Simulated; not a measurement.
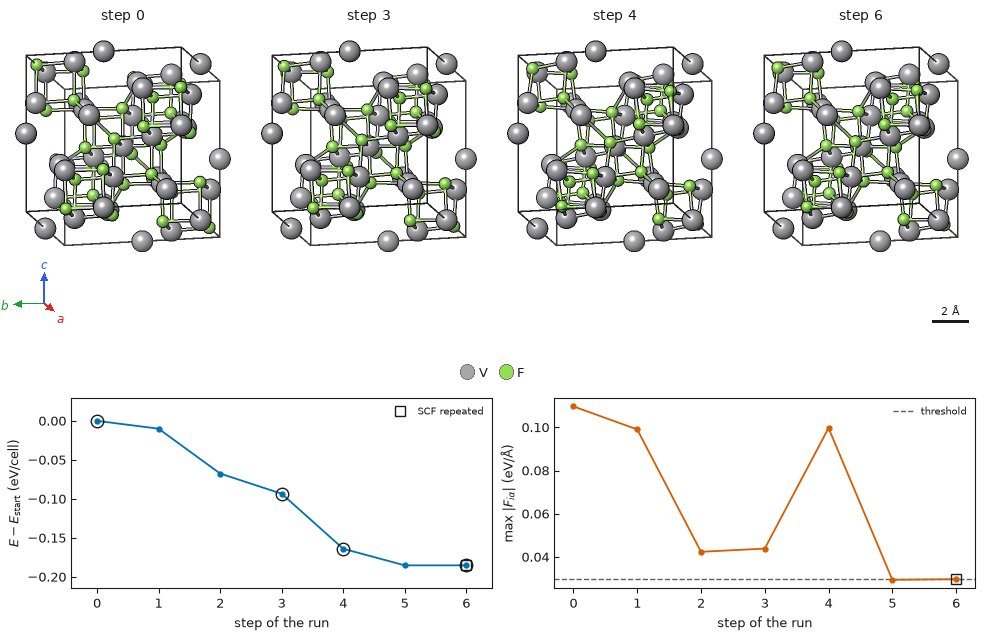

Frames of a relaxation of solid V3F4 (a generated structure, set up in Fd-3m), marked on the history of the run. Style: ball-and-stick. Shown: the conventional cell (4 times the calculation's cell), from a free direction. Lengths and directions refer to the drawn axes.

The start is a swapped structure.

All numbers below come from DFT, PAW plane waves, r2SCAN.

The input:
```yaml
crystal:
  lattice:
    - [0.0, 4.51058648, 4.51058648]
    - [4.51058648, 0.0, 4.51058648]
    - [4.51058648, 4.51058648, 0.0]
  atoms:
    - { symbol: V, position: [0.125, 0.125, 0.125] }
    - { symbol: V, position: [0.875, 0.875, 0.875] }
    - { symbol: V, position: [0.5, 0.5, 0.5] }
    - { symbol: V, position: [0.0, 0.5, 0.5] }
    - { symbol: V, position: [0.5, 0.5, 0.0] }
    - { symbol: V, position: [0.5, 0.0, 0.5] }
    - { symbol: F, position: [0.2555, 0.2555, 0.2555] }
    - { symbol: F, position: [0.2665, 0.7445, 0.7445] }
    - { symbol: F, position: [0.2555, 0.2555, 0.7335] }
    - { symbol: F, position: [0.7445, 0.2665, 0.7445] }
    - { symbol: F, position: [0.7335, 0.2555, 0.2555] }
    - { symbol: F, position: [0.7445, 0.7445, 0.7445] }
    - { symbol: F, position: [0.2555, 0.7335, 0.2555] }
    - { symbol: F, position: [0.7445, 0.7445, 0.2665] }
  symmetry: { tolerance: 0.0003 }
kpoints:
  mp_grid: { grid: [7, 7, 7], shift: [0, 0, 0] }
magnetization:
  spin_polarized: false
scf:
  occupations: { method: fermi_dirac }
  lower_state_search: "off"
hamiltonian:
  pseudopotentials: { kind: paw }
  xc: r2scan
basis:
  ecutwfc: 500
  fft_grid_basis: typed
relax:
  max_steps: 40
  f_tol: 0.03
output:
  forces: true
  stress: true
  eigenvalues: true
  bader: true
  populations: true
  elf: true
  write_potential: true
  volumetric_format: npy
  dos:
    e_range: [-12, 8]
    de: 0.05
    projected: { site_lists: { F: [F], V: [V] } }
  write_density: true
checkpoint:
  read: saved_state
```

Command:
```bash
dft run input.yaml --threads 2 --pin off --max-ram 2560MiB --backend cpu --events-out ev --progress --plain --runs-dir out
```

Describe the path.

The largest moves, 0.25 Å, are those of 8 atoms (F7, F8, F9, F10 and others). F10 goes along [1 −1 1]. V stays in place. The cell doesn't change. Among the contacts that change: V1–F11 2.039 → 2.284 Å, V3–F10 2.207 → 2.082 Å. Bond angles that change, for instance: F8–V3–F10 87.4° → 79.0°, F8–V3–F9 92.6° → 101.0°, V3–F14–V4 92.5° → 100.0°. The space group stays Fd-3m (No. 227). After 5 accepted moves (6 points after the start) the energy has fallen by 0.185 eV per cell of the calculation. The largest force component goes from 0.11 to 0.03 eV/Å. 1 step only repeated the SCF at the same geometry. The run took 2.4 min on 2 threads of Intel(R) Xeon(R) 6975P-C (Granite Rapids), with other jobs on the host, peak memory 1.2 GiB. From step 0 to 3: F atoms move most (0.12 Å), energy −93.4 meV per cell of the calculation. From step 3 to 4: F atoms move most (0.20 Å), energy −70.5 meV per cell of the calculation. From step 4 to 6: F atoms move most (0.07 Å), energy −21.3 meV per cell of the calculation.

| step | E − E(0), meV/atom | largest force component, eV/Å | note |
| --- | --- | --- | --- |
| 0 | 0.00 | 0.1097 |  |
| 1 | -0.72 | 0.0990 |  |
| 2 | -4.82 | 0.0424 |  |
| 3 | -6.67 | 0.0439 |  |
| 4 | -11.71 | 0.0997 |  |
| 5 | -13.23 | 0.0294 |  |
| 6 | -13.23 | 0.0297 | same geometry, SCF repeated |
